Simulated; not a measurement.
## Field-gradient calculation of Al$_{3}$GaAs$_{4}$

- system: Al$_{3}$GaAs$_{4}$ (P-43m, 8 atoms in the cell)
- method: DFT PBE, scalar-relativistic, plane waves, PAW, no spin polarisation

It belongs to a series of runs on one base structure; here: field gradients and polarisation. Figures and captions count atoms from 1; the log counts them from 0 in places.

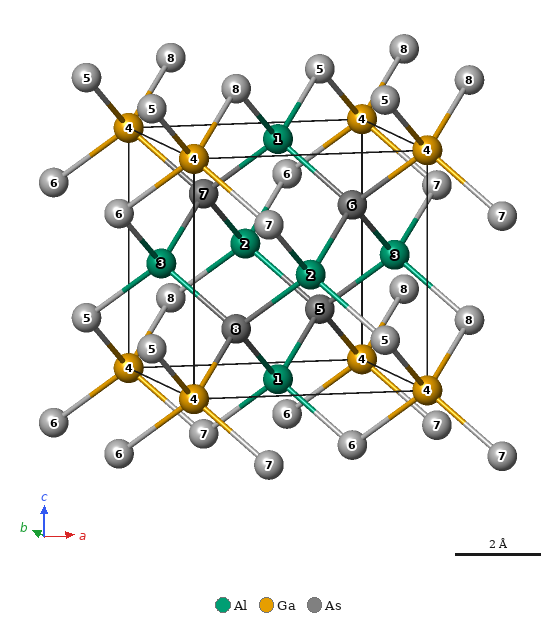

The structure (ball-and-stick view of the cell of the calculation, seen slightly off an axis; neighbours outside the cell are drawn fainter; atoms are numbered from 1 in the order of the input). An atom can appear more than once, as a periodic image. Near neighbours in the periodic cell (some may lie outside the picture): Al has 4 As at 2.48 Å; Ga has 4 As at 2.49 Å; As has 3 Al at 2.48 Å and 1 Ga at 2.49 Å.

## Input
```yaml
crystal:
  lattice:
    - [5.7330308478, 0.0, 0.0]
    - [0.0, 5.7330308478, 0.0]
    - [0.0, 0.0, 5.7330308478]
  atoms:
    - { symbol: Al, position: [0.5, 0.5, 0.0] }
    - { symbol: Al, position: [0.5, 0.0, 0.5] }
    - { symbol: Al, position: [0.0, 0.5, 0.5] }
    - { symbol: Ga, position: [0.0, 0.0, 0.0] }
    - { symbol: As, position: [0.749106687, 0.749106687, 0.250893313] }
    - { symbol: As, position: [0.749106687, 0.250893313, 0.749106687] }
    - { symbol: As, position: [0.250893313, 0.749106687, 0.749106687] }
    - { symbol: As, position: [0.250893313, 0.250893313, 0.250893313] }
basis:
  ecutwfc: 420
kpoints:
  mp_grid: { grid: [6, 6, 6] }
hamiltonian:
  xc: pbe
scf:
  occupations: { method: fixed }
output:
  forces: true
  stress: true
  eigenvalues: true
  efg: {}
  polarization: {}
checkpoint:
  read: start.run
  write: ck
  compress: false
  write_wavefunctions: false
  write_every: 100000
```

Run on 4 threads of Intel Xeon @ 2.70GHz, 189 GiB of memory available, shared host.

Command:
```bash
dft run input.yaml --threads 4 --pin off --max-ram 12288MiB --backend cpu --events-out ev --progress --plain --runs-dir out
```

## What the program printed
```
Engine: dft, x86_64-unknown-linux-gnu
Pseudopotentials: kind: paw
Pseudopotential: Al, paw, valence charge 3, recommended cutoff 420 eV (normal), Al.paw
Pseudopotential: Ga, paw, valence charge 13, recommended cutoff 420 eV (normal), Ga.paw
Pseudopotential: As, paw, valence charge 15, recommended cutoff 420 eV (normal), As.paw
Functional definition: PBE
  parameter kappa = 0.804
  parameter beta = 0.06672455060314922
  exchange = pbe_x(kappa = kappa, mu = beta*pi^2/3)
  correlation = pbe_c(beta = beta)
Crystal: 8 atoms, lattice volume = 188.431 Å³
Basis set: ecut = 420 eV, 3743 PW (Γ), exchange–correlation on 80×80×80 points (8 copies of the dense FFT grid, shifted against one another)
Bands: 50, of which v1, the nominal top of the filled ones, is band 41 counted from 1 (40 counted from 0)
Symmetry: 24 space group operations
Space group: P-43m (ITA 215), of the structure as read, at distance tolerance 5.7e-5 Å
k-points: 20 of 216 (time reversal used)
Non-local potential: Al, projectors of the file, l = 0: 2, l = 1: 2, l = 2: 1
Non-local potential: Ga, projectors of the file, l = 0: 2, l = 1: 2, l = 2: 3, l = 3: 1
Non-local potential: As, projectors of the file, l = 0: 2, l = 1: 2, l = 2: 3, l = 3: 1
PAW form: soft (Blöchl's): semilocal exchange-correlation on the pseudo side does not see the compensation charge
PAW one-centre angular grid: Al, 110 points (default); XC on 64 Gauss nodes
PAW one-centre angular grid: Ga, 590 points (default); XC on 64 Gauss nodes
PAW one-centre angular grid: As, 590 points (default); XC on 64 Gauss nodes
Initial density: read from a saved state, or passed on in memory by an earlier SCF of this step, an earlier step, the calling program or the single point that the run made first
Stability of the state it starts from, as read at its close in the unpolarized treatment: not read negative (Ritz values of 1 − χ₀K, real part plus size of imaginary part, from 0.90 to 0.96, by its mixing steps under the symmetry group of the SCF that read it)
Initial wavefunctions: pseudopotential atomic-orbital guess
Functional: x = pbe(κ = 0.804, μ = 0.2195149727645171), c = pbe(β = 0.06672455060314922)
iter 1 solved again at ethr=7.61e-8 eV; its pass at ethr=3.10e-3 eV (dr2=6.24e-5 eV) is discarded
SCF iter   1: F=—  HF=-24823.686924 eV  |F-HF|=—  |Δ(HF+E_count)|=         —  Δρ=7.03e-7  dr2=6.13e-10  ethr=7.61e-8  ⟨swp⟩=3.0  Hψ=5426  notcnv=0  defer=132
eigensolver tolerance schedule: the retry pair's looser diagonalisation over-reported the residual by 101758.93 of it (diagonalisation noise at an unbounded share of the residual, at the tolerance the schedule requests for it); recorded, not acted on — ethr = c·dr2/N_el stays at c = 1.0e-1
preconditioner: auto → Resta (q_TF=auto, 2.375 Å⁻¹)  ε∞=3.6  [insulator: Δε(μ)=1.034 eV  Ē_g=10.781 eV  n_scr=32 (ndim 8)  ℏωp=17.5 eV  f_vac=0.021  ε∞_Penn≈3.6]
SCF iter   2: F=-24823.686924 eV  HF=-24823.686924 eV  |F-HF|=5.97e-10  |Δ(HF+E_count)|=   1.25e-7  Δρ=5.20e-7  dr2=3.15e-10  ethr=1.00e-12  ⟨swp⟩=11.6  Hψ=4770  notcnv=0
SCF 1 converged in 2 iterations: F = -24823.686924 eV  dr2 = 3.15e-10
  greatest PAW one-centre occupation: 0.999 electrons in one spin orbital (limit 2), on the As atom at site 4 (counted from 0), in its partial waves of l = 2
NSCF: frozen V_eff on 23 k-points
SCF converged after 2 iterations
Free energy (F): -24823.686924 eV
Harris-Foulkes:  -24823.686924 eV  (|F-HF|=5.97e-10)
Internal energy: -24823.686924 eV  (E = F + TS)
E sigma→0 (E₀):  -24823.686924 eV
Fermi energy:    6.358789 eV
--- Per-component energies (eV) ---
  E_band       = -1154.299140
  E_kinetic    = 595.453258
  E_local      = -10815.132735  (includes V_loc(G=0)·N_el)
  E_nonlocal   = -2225.587353
  E_hartree    = 5624.368365
  E_xc         = -503.630929
  E_vxc        = -459.983980  (∫ρ·V_xc dr)
  E_paw        = -10733.899365  (= ΣΔE_a)
  E_vpaw       = 502.215150  (= ΣTr[D̂ρ^β])
  E_aug_tail   = -0.000087  (compensation charges beyond the density's cutoff)
  E_ewald      = -6765.258079
  E_smearing   = -0.000000  (= −TS)
  E_closure    = -0.000000  (closes the sum)
  Σ components = -24823.686924   (vs F -24823.686924, Δ=0.00e0)
--- Forces (eV/Å), atoms counted from 1 ---
  atom   1  Al    -0.00000000    -0.00000000     0.00000000
  atom   2  Al    -0.00000000    -0.00000000    -0.00000000
  atom   3  Al    -0.00000000     0.00000000     0.00000000
  atom   4  Ga    -0.00000000     0.00000000    -0.00000000
  atom   5  As     0.00000908     0.00000908    -0.00000908
  atom   6  As     0.00000908    -0.00000908     0.00000908
  atom   7  As    -0.00000908     0.00000908     0.00000908
  atom   8  As    -0.00000908    -0.00000908    -0.00000908
  max |Σ_I F_I| component: 2.35e-16 eV/Å
--- Stress (GPa, compression-positive) ---
        0.003174       0.000000       0.000000
       -0.000000       0.003174      -0.000000
        0.000000       0.000000       0.003174
  P = ⅓ Tr σ = 0.0032 GPa (0.032 kbar)
--- PAW observables at the nuclei: V_zz in 10²¹ V/m², potentials from the cell's mean, atoms counted from 1 ---
  atom   1  Al V_zz =    -0.067909   η = 0.0000   by run symmetry: allowed
            electrostatic potential = -1227.404470 V   contact ρ = none
  atom   2  Al V_zz =    -0.067909   η = 0.0000   by run symmetry: allowed
            electrostatic potential = -1227.404470 V   contact ρ = none
  atom   3  Al V_zz =    -0.067909   η = 0.0000   by run symmetry: allowed
            electrostatic potential = -1227.404470 V   contact ρ = none
  atom   4  Ga V_zz =    -0.000000   η = 0.0000   by run symmetry: forbidden
            electrostatic potential = -4129.074777 V   contact ρ = none
  atom   5  As V_zz =    +4.654209   η = 0.0000   by run symmetry: allowed
            electrostatic potential = -4513.142154 V   contact ρ = none
  atom   6  As V_zz =    +4.654209   η = 0.0000   by run symmetry: allowed
            electrostatic potential = -4513.142154 V   contact ρ = none
  atom   7  As V_zz =    +4.654209   η = 0.0000   by run symmetry: allowed
            electrostatic potential = -4513.142154 V   contact ρ = none
  atom   8  As V_zz =    +4.654209   η = 0.0000   by run symmetry: allowed
            electrostatic potential = -4513.142154 V   contact ρ = none
--- Band table (eV; the first three rows and the last of 20) ---
  k-point 0: bands = ["-28.1917", "-28.1901", "-28.1901", "-28.1901", "-28.1804", "-28.1804", "-28.1798", "-28.1798", "-28.1798", "-28.1787", "-28.1787", "-28.1787", "-28.1614", "-28.1614", "-28.1611", "-28.1611", "-28.1611", "-28.1600", "-28.1600", "-28.1600", "-8.0716", "-8.0716", "-8.0716", "-8.0058", "-8.0058", "-5.4803", "-3.5175", "-3.5175", "-3.5175", "0.2732", "0.9912", "0.9912", "4.1766", "4.1766", "4.1766", "4.1812", "4.1812", "4.1812", "6.3588", "6.3588", "6.3588", "7.5233", "7.9026", "7.9026", "7.9026", "8.2712", "8.7524", "8.7524", "10.4802", "10.4802"]
  k-point 1: bands = ["-28.1916", "-28.1902", "-28.1901", "-28.1901", "-28.1803", "-28.1803", "-28.1799", "-28.1798", "-28.1798", "-28.1789", "-28.1788", "-28.1788", "-28.1614", "-28.1613", "-28.1612", "-28.1611", "-28.1611", "-28.1601", "-28.1601", "-28.1601", "-8.0720", "-8.0718", "-8.0718", "-8.0057", "-8.0056", "-5.3900", "-3.7282", "-3.5095", "-3.5095", "0.4040", "1.0516", "1.2390", "3.9134", "3.9432", "3.9972", "3.9972", "4.2761", "4.2761", "5.4722", "6.1139", "6.1139", "7.9204", "8.3354", "8.3838", "8.3838", "8.8330", "9.1038", "9.2372", "10.1593", "10.8643"]
  k-point 2: bands = ["-28.1913", "-28.1905", "-28.1900", "-28.1900", "-28.1802", "-28.1800", "-28.1800", "-28.1797", "-28.1797", "-28.1791", "-28.1789", "-28.1789", "-28.1614", "-28.1612", "-28.1611", "-28.1610", "-28.1610", "-28.1604", "-28.1602", "-28.1602", "-8.0730", "-8.0723", "-8.0723", "-8.0057", "-8.0052", "-5.1272", "-4.1992", "-3.4934", "-3.4934", "0.6068", "1.1920", "1.9657", "3.4492", "3.5147", "3.6986", "3.6986", "4.2228", "4.5609", "4.5609", "5.5767", "5.5767", "8.2622", "9.1320", "9.4648", "9.5751", "9.5751", "9.8011", "10.2837", "10.4422", "11.7954"]
  k-point 19: bands = ["-28.1908", "-28.1903", "-28.1903", "-28.1903", "-28.1801", "-28.1801", "-28.1799", "-28.1799", "-28.1799", "-28.1788", "-28.1788", "-28.1788", "-28.1613", "-28.1613", "-28.1613", "-28.1607", "-28.1607", "-28.1607", "-28.1601", "-28.1601", "-8.0751", "-8.0751", "-8.0751", "-8.0044", "-8.0044", "-4.2103", "-4.0244", "-4.0244", "-4.0244", "0.2766", "0.8745", "0.8745", "0.8745", "5.4586", "5.4586", "5.4586", "5.4896", "5.4896", "5.5666", "5.5666", "5.5666", "7.3925", "8.3436", "8.3436", "8.3436", "10.9321", "10.9321", "10.9321", "10.9618", "10.9618"]
--- Formal polarisation (Berry phase): one branch of a lattice of values; only differences between neighbouring runs are physical ---
  axis  mesh            electronic          ionic      p = total  spread (rad)  least overlap  resolved gap  δp at fixed H ≤   (phases in cycles; p mod 1; gap in eV; gap and δp judge the states as solved, not the mesh's step, its correction or the SCF's stop)
  b1    6×6×6          -0.00000000    33.00000000    33.00000000      0.116820         0.8476        1.1645           6.2e-6
  b2    6×6×6          -0.00000000    33.00000000    33.00000000      0.116820         0.8476        1.1645           6.2e-6
  b3    6×6×6          -0.00000000    33.00000000    33.00000000      0.116820         0.8476        1.1645           6.2e-6
  quantum along a1:   0.03042506 e/Å² =    48.746320 µC/cm²
  quantum along a2:   0.03042506 e/Å² =    48.746320 µC/cm²
  quantum along a3:   0.03042506 e/Å² =    48.746320 µC/cm²
  P = (  1.00402698,   1.00402698,   1.00402698) e/Å² = ( 1608.628565,  1608.628565,  1608.628565) µC/cm²  (mod the quanta)
```

## Results in brief

| quantity | value |
| --- | --- |
| outcome | converged |
| space group (tolerance 0.01 Å) | P-43m (215) |
| electrons treated | 82 |
| free energy | −24823.6869 eV |
| Fermi energy | 6.359 eV |
| gap on the k-point mesh | 1.03 eV |
| pressure | 0.00 GPa |
| field gradient V_zz (10²¹ V/m²) | Al −0.0679, Al −0.0679, Al −0.0679, Ga 0.0000, As 4.65, As 4.65, As 4.65, As 4.65 |
| largest force (length of the vector) | under 0.001 eV/Å |
| wall time | 21 s (CPU time 74 s) |
| peak memory | 1.1 GiB |
